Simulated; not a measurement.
Geometry relaxation of C2H7B (part 1 of 2)

C2H7B, computed with RKS PBE0-D4/6-31G*.

The input holds or restrains some coordinates. It belongs to a series of runs on one base structure; here: pulled along the bonds that form and break, towards end B. Figures and captions count atoms from 1; the log counts them from 0 in places.

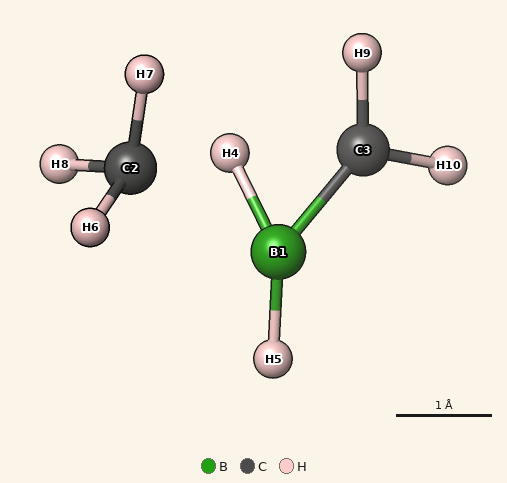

Fig. 1: The starting structure (ball-and-stick view, seen at a tilt; atoms are numbered from 1 in the order of the input). Bond lengths as drawn: B–C 1.45 Å, B–H 1.16 to 1.24 Å and C–H 1.08 to 1.09 Å.

## Key numbers

```csv
quantity,value
outcome,converged under the restraints of the input
total energy,−2858.3484 eV
mean-field energy,−2858.2445 eV
"largest force (length of the vector) at the end, held atoms and coordinates included",0.458 eV/Å
hardware,"1 thread of Intel Xeon @ 2.70GHz, 189 GiB of memory available, shared host"
wall time,30 s
peak memory,0.13 GiB
```

## Input
```yaml
crystal:
  periodic: [false, false, false]
  atoms:
    - { symbol: B, position_ang: [-0.7268, -0.0414, -0.5299] }
    - { symbol: C, position_ang: [0.7049, 0.9994, 0.0128] }
    - { symbol: C, position_ang: [-0.6715, -1.1871, 0.3594] }
    - { symbol: H, position_ang: [0.3839, -0.3688, -0.0741] }
    - { symbol: H, position_ang: [-1.1617, 0.1173, -1.5939] }
    - { symbol: H, position_ang: [0.3755, 2.0193, -0.1829] }
    - { symbol: H, position_ang: [0.9379, 0.9402, 1.0726] }
    - { symbol: H, position_ang: [1.6096, 0.8565, -0.5756] }
    - { symbol: H, position_ang: [-0.2726, -1.2134, 1.3655] }
    - { symbol: H, position_ang: [-1.1792, -2.122, 0.1461] }
basis:
  gaussian: { orbitals: "6-31G*" }
hamiltonian:
  xc: pbe0
  dispersion: d4
relax:
  f_tol: 0.15
  max_steps: 25
  restrain:
    - { distance: [3, 1], at: 1.07, k: 30.0 }
    - { distance: [0, 1], at: 2.9, k: 30.0 }
    - { distance: [3, 2], at: 2.37, k: 30.0 }
output:
  orbitals: {}
```

Command:
```bash
dft run input.yaml --threads 1 --pin off --max-ram 2048MiB --backend cpu --events-out ev --progress --plain --runs-dir out
```

## Log
```
The last accepted step is kept in [file] (removed where the run ends without a failure and the disk answers)
Engine: dft, x86_64-unknown-linux-gnu
Functional definition: PBE0
  parameter a = 0.25
  parameter kappa = 0.804
  parameter beta = 0.06672455060314922
  exchange = (1 - a)*pbe_x(kappa = kappa, mu = beta*pi^2/3) + a*exact_x
  correlation = pbe_c(beta = beta)
730 factors; integrals over basis functions are off by at most 5.8e-4 eV
mean field evaluation 1: about -2852.7645 eV, gradient 4.4e1 eV
mean field evaluation 2: about -2851.6743 eV, gradient 4.7e1 eV
mean field evaluation 4: about -2857.5258 eV, gradient 2.0e0 eV
mean field evaluation 8: about -2857.5279 eV, gradient 2.6e-2 eV
mean field -2857.52789870 eV, -105.0122133752 hartree, gradient 1.9e-5 eV, S^2 0.000000; 0 other end points of the search recorded, 0 dependent functions left out
the calculation of the forces begins
reference -2857.52791433 eV, -105.0122139496 hartree; 12, 12 occupied and 47, 47 virtual orbitals, 730 factors
relax step   1: F+E_penalty+E_count = -2857.63414214 eV  Δ(F+E_penalty+E_count) = +0.000e0 eV  max|allowed force component| = 1.685e0 eV/Å  E_restraint = 32.20392225 eV  max|allowed force component, restraints' pulls added| = 2.514e1 eV/Å  Δτ_max = 0.0000 Å  (23 SCF iters, accepted)
  distance H 3 - C 1 = 1.4080 Å
  distance B 0 - C 1 = 1.8514 Å
  distance H 3 - C 2 = 1.4041 Å
these checks for a lower state are left out or cut short: starts, cluster_reference, orbital_swaps, neighbouring_geometries, increment
730 factors; integrals over basis functions are off by at most 6.3e-4 eV
mean field evaluation 16: about -2857.0892 eV, gradient 7.1e-1 eV
mean field -2857.08433386 eV, -104.9959126681 hartree, gradient 3.4e-5 eV, S^2 0.000000; 0 other end points of the search recorded, 0 dependent functions left out
the calculation of the forces begins
reference -2857.08435017 eV, -104.9959132673 hartree; 12, 12 occupied and 47, 47 virtual orbitals, 730 factors
relax step   2: F+E_penalty+E_count = -2857.18980384 eV  Δ(F+E_penalty+E_count) = +4.443e-1 eV  max|allowed force component| = 2.826e0 eV/Å  E_restraint = 16.00971339 eV  max|allowed force component, restraints' pulls added| = 1.966e1 eV/Å  Δτ_max = 0.1950 Å  (28 SCF iters, accepted)
  distance H 3 - C 1 = 1.3239 Å
  distance B 0 - C 1 = 2.1293 Å
  distance H 3 - C 2 = 1.7305 Å
these checks for a lower state are left out or cut short: starts, cluster_reference, orbital_swaps, neighbouring_geometries, increment
730 factors; integrals over basis functions are off by at most 5.3e-4 eV
mean field -2856.85800026 eV, -104.9875950615 hartree, gradient 3.2e-5 eV, S^2 0.000000; 0 other end points of the search recorded, 0 dependent functions left out
the calculation of the forces begins
reference -2856.85801703 eV, -104.9875956778 hartree; 12, 12 occupied and 47, 47 virtual orbitals, 730 factors
relax step   3: F+E_penalty+E_count = -2856.97123547 eV  Δ(F+E_penalty+E_count) = +2.186e-1 eV  max|allowed force component| = 3.799e0 eV/Å  E_restraint = 5.92450707 eV  max|allowed force component, restraints' pulls added| = 1.227e1 eV/Å  Δτ_max = 0.1949 Å  (29 SCF iters, accepted)
  distance H 3 - C 1 = 1.2147 Å
  distance B 0 - C 1 = 2.4016 Å
  distance H 3 - C 2 = 2.0156 Å
these checks for a lower state are left out or cut short: starts, cluster_reference, orbital_swaps, neighbouring_geometries, increment
730 factors; integrals over basis functions are off by at most 3.8e-4 eV
mean field evaluation 32: about -2857.0793 eV, gradient 1.8e-5 eV
mean field -2857.07933328 eV, -104.9957289002 hartree, gradient 1.8e-5 eV, S^2 0.000000; 0 other end points of the search recorded, 0 dependent functions left out
the calculation of the forces begins
reference -2857.07935035 eV, -104.9957295275 hartree; 12, 12 occupied and 47, 47 virtual orbitals, 730 factors
relax step   4: F+E_penalty+E_count = -2857.18980011 eV  Δ(F+E_penalty+E_count) = -2.186e-1 eV  max|allowed force component| = 2.739e0 eV/Å  E_restraint = 0.94408266 eV  max|allowed force component, restraints' pulls added| = 4.192e0 eV/Å  Δτ_max = 0.1949 Å  (30 SCF iters, accepted)
  distance H 3 - C 1 = 1.1120 Å
  distance B 0 - C 1 = 2.6879 Å
  distance H 3 - C 2 = 2.2428 Å
these checks for a lower state are left out or cut short: starts, cluster_reference, orbital_swaps, neighbouring_geometries, increment
730 factors; integrals over basis functions are off by at most 4.1e-4 eV
mean field -2857.71492636 eV, -105.0190865151 hartree, gradient 2.0e-5 eV, S^2 0.000000; 0 other end points of the search recorded, 0 dependent functions left out
the calculation of the forces begins
reference -2857.71494336 eV, -105.0190871396 hartree; 12, 12 occupied and 47, 47 virtual orbitals, 730 factors
relax step   5: F+E_penalty+E_count = -2857.82189709 eV  Δ(F+E_penalty+E_count) = -6.321e-1 eV  max|allowed force component| = 1.093e0 eV/Å  E_restraint = 0.03610540 eV  max|allowed force component, restraints' pulls added| = 1.041e0 eV/Å  Δτ_max = 0.1949 Å  (29 SCF iters, accepted)
  distance H 3 - C 1 = 1.0787 Å
  distance B 0 - C 1 = 2.8601 Å
  distance H 3 - C 2 = 2.3428 Å
these checks for a lower state are left out or cut short: starts, cluster_reference, orbital_swaps, neighbouring_geometries, increment
730 factors; integrals over basis functions are off by at most 4.2e-4 eV
mean field -2858.13003033 eV, -105.0343413046 hartree, gradient 9.5e-6 eV, S^2 0.000000; 0 other end points of the search recorded, 0 dependent functions left out
the calculation of the forces begins
reference -2858.13004747 eV, -105.0343419344 hartree; 12, 12 occupied and 47, 47 virtual orbitals, 730 factors
relax step   6: F+E_penalty+E_count = -2858.23456640 eV  Δ(F+E_penalty+E_count) = -4.127e-1 eV  max|allowed force component| = 5.461e-1 eV/Å  E_restraint = 0.00560445 eV  max|allowed force component, restraints' pulls added| = 6.081e-1 eV/Å  Δτ_max = 0.1947 Å  (27 SCF iters, accepted)
  distance H 3 - C 1 = 1.0842 Å
  distance B 0 - C 1 = 2.8879 Å
  distance H 3 - C 2 = 2.3651 Å
these checks for a lower state are left out or cut short: starts, cluster_reference, orbital_swaps, neighbouring_geometries, increment
730 factors; integrals over basis functions are off by at most 4.3e-4 eV
mean field -2858.19175592 eV, -105.0366096781 hartree, gradient 1.3e-5 eV, S^2 0.000000; 0 other end points of the search recorded, 0 dependent functions left out
the calculation of the forces begins
reference -2858.19177299 eV, -105.0366103054 hartree; 12, 12 occupied and 47, 47 virtual orbitals, 730 factors
relax step   7: F+E_penalty+E_count = -2858.29524603 eV  Δ(F+E_penalty+E_count) = -6.068e-2 eV  max|allowed force component| = 7.282e-1 eV/Å  E_restraint = 0.00561070 eV  max|allowed force component, restraints' pulls added| = 7.198e-1 eV/Å  Δτ_max = 0.1947 Å  (28 SCF iters, accepted)
  distance H 3 - C 1 = 1.0885 Å
  distance B 0 - C 1 = 2.8983 Å
  distance H 3 - C 2 = 2.3755 Å
these checks for a lower state are left out or cut short: starts, cluster_reference, orbital_swaps, neighbouring_geometries, increment
730 factors; integrals over basis functions are off by at most 4.1e-4 eV
mean field -2858.23655234 eV, -105.0382559160 hartree, gradient 9.4e-6 eV, S^2 0.000000; 0 other end points of the search recorded, 0 dependent functions left out
the calculation of the forces begins
reference -2858.23656921 eV, -105.0382565362 hartree; 12, 12 occupied and 47, 47 virtual orbitals, 730 factors
relax step   8: F+E_penalty+E_count = -2858.34051211 eV  Δ(F+E_penalty+E_count) = -4.527e-2 eV  max|allowed force component| = 3.523e-1 eV/Å  E_restraint = 0.00509754 eV  max|allowed force component, restraints' pulls added| = 1.978e-1 eV/Å  Δτ_max = 0.1883 Å  (28 SCF iters, accepted)
  distance H 3 - C 1 = 1.0860 Å
  distance B 0 - C 1 = 2.8995 Å
  distance H 3 - C 2 = 2.3792 Å
these checks for a lower state are left out or cut short: starts, cluster_reference, orbital_swaps, neighbouring_geometries, increment
730 factors; integrals over basis functions are off by at most 4.1e-4 eV
mean field evaluation 64: about -2858.2444 eV, gradient 5.9e-4 eV
mean field -2858.24444247 eV, -105.0385458730 hartree, gradient 2.1e-5 eV, S^2 0.000000; 0 other end points of the search recorded, 0 dependent functions left out
the calculation of the forces begins
reference -2858.24445933 eV, -105.0385464927 hartree; 12, 12 occupied and 47, 47 virtual orbitals, 730 factors
relax step   9: F+E_penalty+E_count = -2858.34837641 eV  Δ(F+E_penalty+E_count) = -7.864e-3 eV  max|allowed force component| = 4.236e-1 eV/Å  E_restraint = 0.00537814 eV  max|allowed force component, restraints' pulls added| = 7.988e-2 eV/Å  Δτ_max = 0.1203 Å  (27 SCF iters, accepted)
  distance H 3 - C 1 = 1.0860 Å
  distance B 0 - C 1 = 2.8992 Å
  distance H 3 - C 2 = 2.3800 Å
```

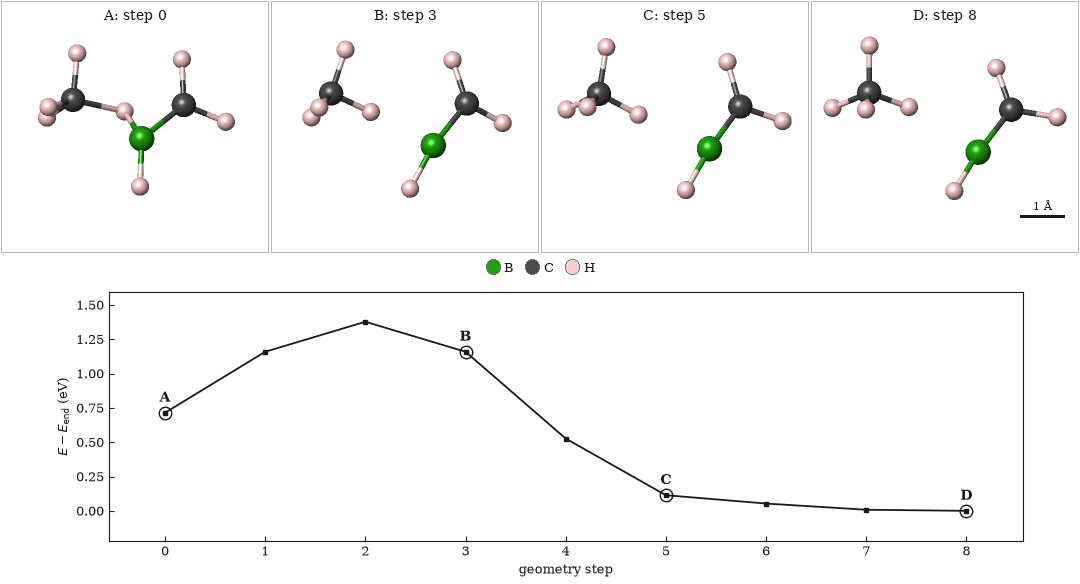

Fig. 2: Frames of the restrained relaxation (ball-and-stick view, seen at a tilt) above the curves, on which the letters mark them (the first geometry is step 0 here and step 1 in the log).

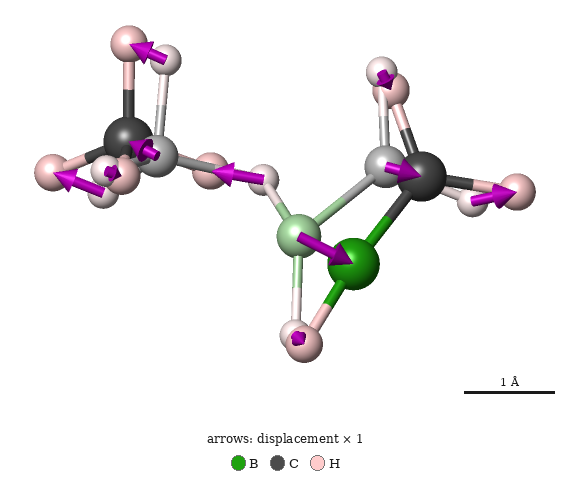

Fig. 3: Start (faint) and end (solid) with the displacements as pink arrows, at true length (ball-and-stick view, seen at a tilt). The two geometries are laid on each other by the best rigid fit. The atom that moves furthest after the best rigid fit is B1 (0.69 Å). By element the largest moves are B 0.69 Å, H 0.61 Å, C 0.42 Å. Distances before and after: B1–H4 1.244 → 2.098 Å, C2–H4 1.408 → 1.086 Å, B1–C3 1.451 → 1.388 Å, B1–H5 1.160 → 1.182 Å. New bonds form: C2–H4 (1.41 → 1.09 Å). Bonds break: B1–H4 (1.24 → 2.10 Å). Among the angles that change: C3–B1–H5 133.2° → 174.3°, H4–C2–H6 146.1° → 110.9°, H4–C2–H8 91.6° → 108.9°. After 8 geometry steps the energy has fallen by 0.714 eV. The largest force component goes from 1.7 to 0.42 eV/Å. (Atoms are counted from 1 in the order of the input.)
